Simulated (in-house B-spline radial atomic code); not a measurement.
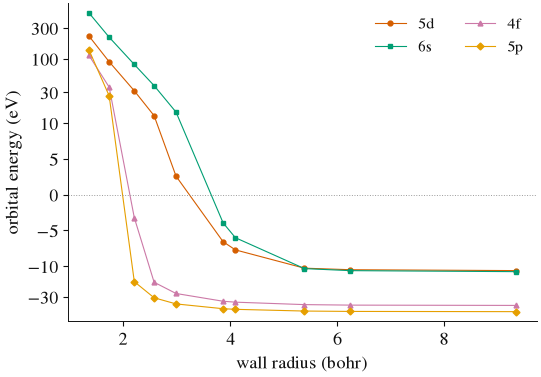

W⁺ (Z = 74, 73 electrons) in the configuration [Xe] 4f14 5d4 6s1. It is put inside a hard spherical wall of varying radius. Method: scalar-relativistic (spin-free one-electron X2C) PBE, spherical fractional occupations, Fermi nucleus, hard spherical wall, basis-set limit; computed with an in-house B-spline radial code. The runs are spin-unpolarised. The plot shows the outer orbital energies, on a scale that is linear within ±10 eV and logarithmic beyond.

Question: Describe the level shifts under confinement.

Answer: The levels rise as the wall closes in: 5d goes from −11.7 eV at 9.34 bohr to 226.7 eV at 1.36 bohr and passes zero between 3.87 and 2.99 bohr. On compression 5d drops below 6s between 5.39 and 4.1 bohr and 4f drops below 5p between 1.74 and 1.36 bohr; in each crossing pair the level of higher l rises less. The fastest to rise is 6s (by 530.2 eV), the slowest 4f (by 154.2 eV): the wall presses hardest on the most extended orbitals.

Run times: 10 timed runs behind this needed 0.13 to 0.17 s of wall time each (median 0.15 s), on one thread (processor not recorded).
